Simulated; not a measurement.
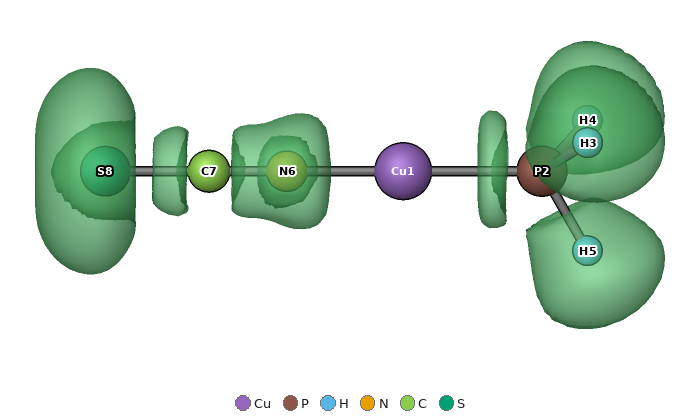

CH3CuNPS. Isosurface of the ELF at 0.75 (green), seen from one side. Core shells and regions of very low density are left out.

Geometry: PBE-D4/def2-SVP.

Theory: RKS PBE0-D4/def2-TZVP.

```yaml
atoms:
  - { symbol: Cu, position_ang: [0.0000, 0.0036, -0.1609] }
  - { symbol: P, position_ang: [-0.0047, -0.0146, 1.9875] }
  - { symbol: H, position_ang: [0.1014, 1.2205, 2.7032] }
  - { symbol: H, position_ang: [1.0149, -0.7349, 2.6880] }
  - { symbol: H, position_ang: [-1.1353, -0.5482, 2.6847] }
  - { symbol: N, position_ang: [0.0034, 0.0177, -1.9632] }
  - { symbol: C, position_ang: [0.0075, 0.0237, -3.1675] }
  - { symbol: S, position_ang: [0.0128, 0.0321, -4.7718] }
```

Where are the electrons localised?

Answer. The ELF exceeds this value in one region between bonded C–S atoms (shared pairs), three regions around hydrogen nuclei, one lobe of the valence shell of P pointing towards Cu (polar bonds), one region on N in which the atom's valence shell and bonds are merged and one ring or bowl of non-bonding electrons around S. Along the contacts the grid gives the following. C–N (1.20 Å): the ELF peaks at about 0.85 between the atoms; a multiple bond. C–S (1.60 Å): the ELF peaks at about 0.90 between the atoms (localised, covalent bonding).

Cost: the PBE0-D4/def2-TZVP single point behind this (8 atoms in its input) took 3.1 s of wall time on 4 threads of Arm Neoverse V2. The command was `dft run in.yaml --threads 4 --pin off --events-out ev --progress --plain --max-ram 3916MiB`. The host was shared, so the time is rough. The program was a development build.
